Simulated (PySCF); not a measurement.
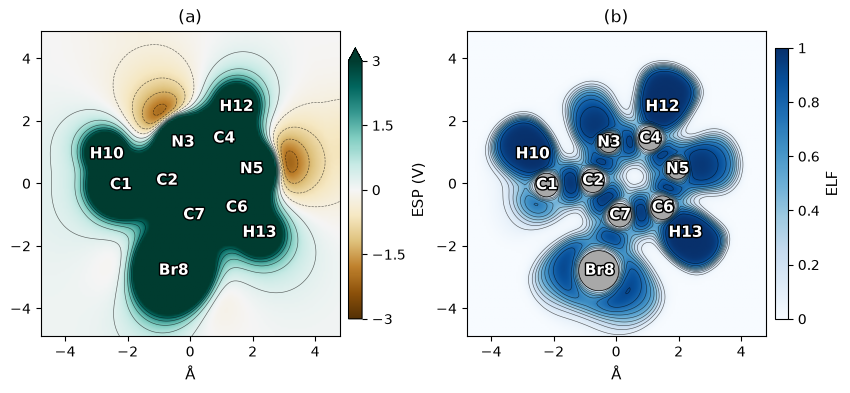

Figure 1: C5H5BrN2 (SMILES Cc1ncncc1Br). (a) electrostatic potential; (b) ELF on the plane of atoms C2, C7 and Br8. Grey discs cover the atomic cores in the ELF map.

Geometry: GFN2-xTB.

Computed with PySCF 2.14.0, PBE0/def2-SVPD, SCF density, gas phase.

```
atom    x (Å)    y (Å)    z (Å)
   C   1.9414  -0.3791  -0.0011
   C   0.4613  -0.2363   0.0072
   N  -0.2729  -1.3376   0.0840
   C  -1.5865  -1.2160   0.0932
   N  -2.2677  -0.0878   0.0328
   C  -1.5646   1.0294  -0.0453
   C  -0.1794   1.0065  -0.0627
  Br   0.8130   2.6213  -0.1758
   H   2.3546   0.0471  -0.9149
   H   2.2036  -1.4306   0.0637
   H   2.3750   0.1604   0.8404
   H  -2.1589  -2.1315   0.1560
   H  -2.1234   1.9547  -0.0950
```

Question: What do the fields say about this system?

Answer: The section cuts through C, N, Br and H sites.
C–N (1.32 Å): the ELF peaks at about 0.90 between the atoms (localised, covalent bonding).
C–C (1.39 Å): the ELF peaks at about 0.95 between the atoms (a covalent bond).
C–Br (1.90 Å): the ELF peaks at about 0.90 between the atoms: a covalent bond.
C–H (1.08 Å): the ELF climbs to about 1 towards the hydrogen, as it does in any bond to H; an ordinary covalent bond to hydrogen.
C–C (1.49 Å): the ELF peaks at about 0.95 between the atoms: a shared electron pair.
The ELF also peaks beside Br8, N5 and N3, away from the bonds: lone-pair regions.
Outside the dense part of the molecule the potential is most negative (−2.1 V) near N5.

Run time: the TDDFT PBE0/def2-SVPD run behind this (13 atoms in its input) needed 56 s of wall time on one thread of Intel Xeon Platinum 8488C, with a peak memory of 0.94 GiB. The host was shared, so the time is rough.
